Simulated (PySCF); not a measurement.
# C3H9NOSi2 (SMILES COC[SiH2][SiH2]C#N): what the fields show

Input file:

```
{"job": {"kind": "uv", "xc": "CAM-B3LYP", "basis": "def2-SVPD", "nstates": 8, "ntriplets": 3}, "charge": 0, "multiplicity": 1}
C     -1.664969     1.377185    -0.088527
O     -0.803415     0.295593    -0.327151
C     -0.997666    -0.810661     0.541709
Si     0.555248    -1.860382     0.176291
Si     2.015899    -0.119673    -0.281063
C      1.676918     1.229569     0.967291
N      1.405412     2.025883     1.745749
H     -1.514071     1.780397     0.919904
H     -1.421934     2.142262    -0.823298
H     -2.713282     1.076786    -0.201850
H     -1.957062    -1.296408     0.329400
H     -1.028055    -0.469110     1.584284
H      0.282547    -2.741309    -0.965958
H      0.825075    -2.738200     1.322940
H      1.890904     0.541081    -1.582231
H      3.440852    -0.424069    -0.061417
```

Run with:

```sh
OMP_NUM_THREADS=1 python probes_run.py task.json out
```

Geometry: GFN2-xTB.

Level of theory: CAM-B3LYP/def2-SVPD, SCF density, gas phase (PySCF 2.14.0).

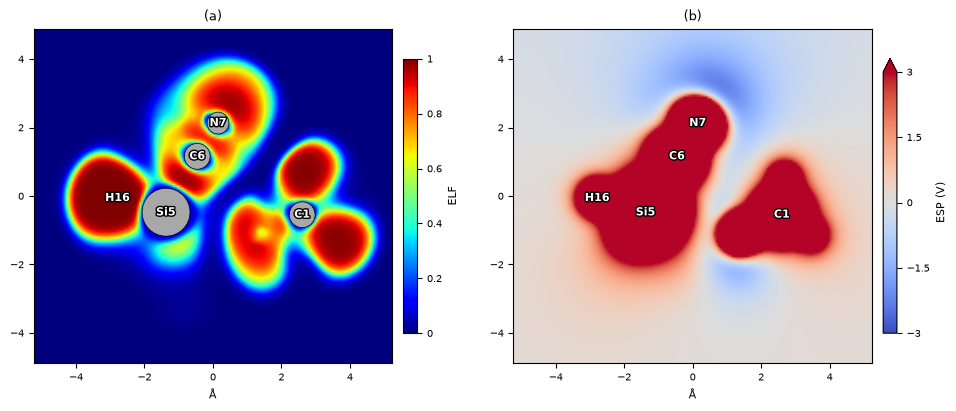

Figure 1. (a) electron localisation function; (b) electrostatic potential on the plane of atoms C6, Si5 and H16. Grey discs cover the atomic cores in the ELF map.

What do the fields say about this system?

Answer.
- The plane passes through C, Si, N and H nuclei.
- C–N (1.15 Å): the ELF peaks at about 0.85 between the atoms; a short, multiple covalent bond.
- C–Si (1.87 Å): the ELF peaks at about 1 between the atoms (a shared electron pair).
- Si–H (1.47 Å): the ELF climbs to about 1 towards the hydrogen, as it does in any bond to H.
- The ELF also peaks beside O2 and N7, away from the bonds: lone-pair regions.
- In this plane, outside the dense part of the molecule, the potential is most negative (−2.2 V) near N7.

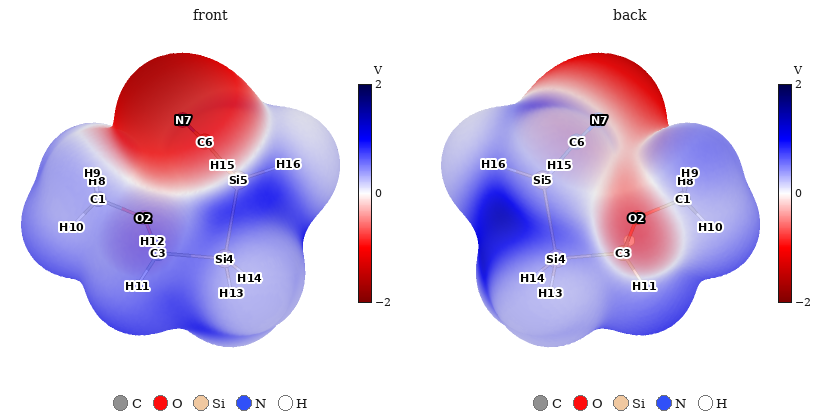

Figure 2. The electrostatic potential painted on the density surface at 0.001 e/bohr³, seen from the front and from behind; red is negative and blue positive.

Where is the surface potential most negative and most positive?

Answer. The most negative region (about −1.6 V) lies over N7, the most positive (about +1.2 V) over Si5. N7 is a likely acceptor of a hydrogen bond.

Timing: the TDDFT CAM-B3LYP/def2-SVPD run behind this (16 atoms in its input) took 97 s of wall time on one thread of Arm Neoverse N1, with a peak memory of 1 GiB. The host was shared, so the time is rough.
